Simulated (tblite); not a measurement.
# Energy and gradient calculation, with input and output: C4H7B (charge +1)

- system: C4H7B, charge +1, multiplicity 2
- method: GFN2-xTB, U-SCC (tblite 0.8.0)

The geometry is that of the parent species in another charge or spin state. The geometry comes from this level: PBE0-D4/def2-TZVP.

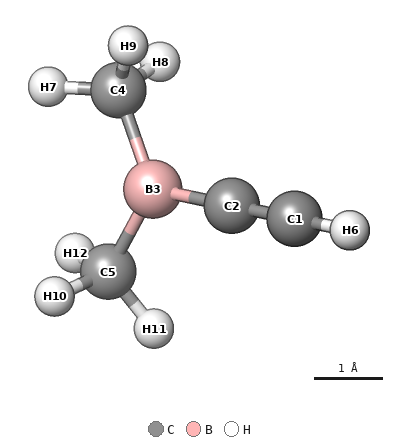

*The input geometry (ball-and-stick view, seen at a tilt; atoms are numbered from 1 in the order of the input).*

### Key numbers

```csv
quantity,value
outcome,converged
total energy,−12.773333 hartree
largest force,2.260 eV/Å
hardware,"1 thread of Intel Xeon @ 2.50GHz (Skylake/Cascade Lake), 189 GiB of memory available, shared host"
wall time,0.81 s
peak memory,0.066 GiB
```

### The input (script.py)
```python
import json
import numpy as np
from ase import Atom, Atoms
from tblite.ase import TBLite
from ase.units import Debye

atoms = Atoms([
    Atom("C", (-0.661600, 2.532300, 0.484500)),
    Atom("C", (-0.357900, 1.383300, 0.266900)),
    Atom("B", (0.024200, -0.067500, -0.009200)),
    Atom("C", (-0.665800, -1.205600, 0.811900)),
    Atom("C", (1.094600, -0.379000, -1.106000)),
    Atom("H", (-0.929800, 3.545600, 0.676300)),
    Atom("H", (-0.078400, -2.125800, 0.854900)),
    Atom("H", (-1.592200, -1.454800, 0.272500)),
    Atom("H", (-0.970700, -0.909700, 1.817200)),
    Atom("H", (2.071000, -0.357100, -0.598500)),
    Atom("H", (1.148800, 0.363300, -1.904000)),
    Atom("H", (0.995000, -1.380100, -1.532400)),
])
start = atoms.get_positions()

atoms.calc = TBLite(
    method="GFN2-xTB",
    charge=1,
    multiplicity=2,
    accuracy=0.1,
    spin_polarization=1.0,
)
print(f"Potential energy: {atoms.get_potential_energy():.6f} eV")
print(f"Dipole: {np.linalg.norm(atoms.get_dipole_moment()) / Debye:.4f} D")
print("Charges:", np.round(atoms.get_charges(), 4))
print("Forces (eV/angstrom):")
for a, F in zip(atoms, atoms.get_forces()):
    print(f"{a.symbol:<2} {F[0]:11.6f} {F[1]:11.6f} {F[2]:11.6f}")
json.dump(dict(energy=atoms.get_potential_energy(), forces=atoms.get_forces().tolist(), dipole=atoms.get_dipole_moment().tolist(), charges=atoms.get_charges().tolist(),
               symbols=atoms.get_chemical_symbols(), start=start.tolist(), final=atoms.positions.tolist()), open("results.json", "w"))
```

Command:
```bash
python script.py
```

### Output
```
------------------------------------------------------------
  cycle        total energy    energy error   density error
------------------------------------------------------------
      1     -12.63132608458  -1.2899303E+01   2.1494423E-01
      2     -12.63831775112  -6.9916665E-03   1.3172546E-01
      3     -12.51327386057   1.2504389E-01   1.2350377E-01
      4     -12.71271710835  -1.9944325E-01   4.9874165E-02
      5     -12.77249348849  -5.9776380E-02   2.5693580E-02
      6     -12.77242836848   6.5120005E-05   2.0608583E-02
      7     -12.77218296909   2.4539939E-04   8.0931506E-03
      8     -12.77326500251  -1.0820334E-03   3.5125011E-03
      9     -12.77331826350  -5.3260992E-05   1.6311426E-03
     10     -12.77332951304  -1.1249544E-05   6.5438114E-04
     11     -12.77333155282  -2.0397716E-06   4.2462246E-04
     12     -12.77333243256  -8.7974239E-07   3.2605580E-04
     13     -12.77333316638  -7.3381984E-07   9.8887230E-05
     14     -12.77333331072  -1.4434128E-07   3.2085099E-05
     15     -12.77333331278  -2.0564812E-09   1.1160992E-05
     16     -12.77333331401  -1.2386678E-09   5.6691739E-06
     17     -12.77333331438  -3.7036862E-10   2.6054742E-06
     18     -12.77333331448  -1.0045298E-10   5.6821060E-07
------------------------------------------------------------

 total:                                   0.030 sec
Potential energy: -347.580104 eV
Dipole: 1.0046 D
Charges: [ 0.0309 -0.011   0.3128 -0.1595 -0.1594  0.1781  0.1198  0.1458  0.1384
  0.1456  0.1381  0.1204]
Forces (eV/angstrom):
C    -0.373716    1.413633    0.266783
C     0.562250   -2.127311   -0.406229
B    -0.564542    2.149804    0.411564
C    -0.197897   -1.003338   -0.165604
C     0.661418   -0.791534   -0.169616
H     0.061290   -0.229289   -0.042296
H    -0.070936    0.102447    0.044576
H     0.176523    0.078769   -0.081548
H     0.301411    0.264945   -0.081332
H    -0.186059   -0.041774    0.079733
H    -0.381158    0.053402    0.141574
H     0.011416    0.130245    0.002394
```

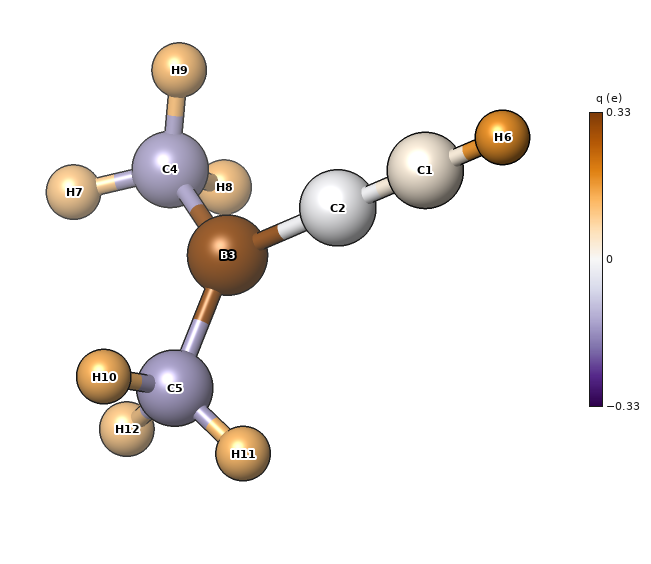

*Mulliken charges, as the colour of each atom (ball-and-stick view, seen at a tilt; atoms are numbered from 1 in the order of the input).*

By element: C −0.16 to +0.03, B +0.31 and H +0.12 to +0.18 e.
